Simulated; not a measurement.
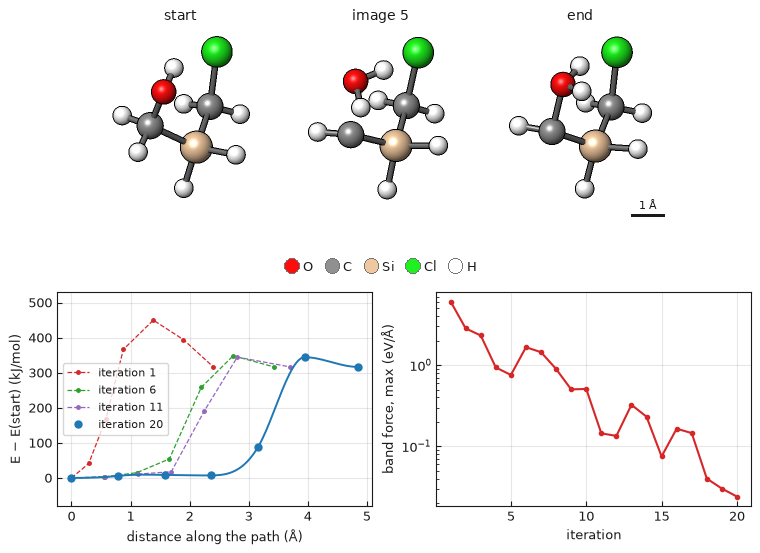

A search for the minimum-energy path of C2H7ClOSi by the nudged elastic band. Images are numbered from 0 (start) to 6 (end). The plot follows the band through its iterations. A ball-and-stick model, seen from a free direction.

The calculation used RKS r2SCAN-D4/6-31G*. Set-up: 5 movable images; climbing image; force threshold 0.03 eV/Å; iteration limit 60; starting path through a guess of the saddle point.

Question: Judge this run.

Answer: The run is converged, with reservations. The band converged in 20 iterations. The largest component of the band force went from 6.1 to 0.024 eV/Å. The climbing image converged on the top of the path. Its vibrational analysis gives one imaginary mode (955i cm⁻¹), as a transition state must have. The first iteration put the highest image at 449.8 kJ/mol. The energy climbs by 344.2 kJ/mol to image 5 and then falls by 27.6 kJ/mol, so the end point sits at +316.6 kJ/mol.

Cost: 4 min on 2 threads of AMD EPYC 9R14 (Zen 4), with other jobs on the host, peak memory 0.19 GiB.
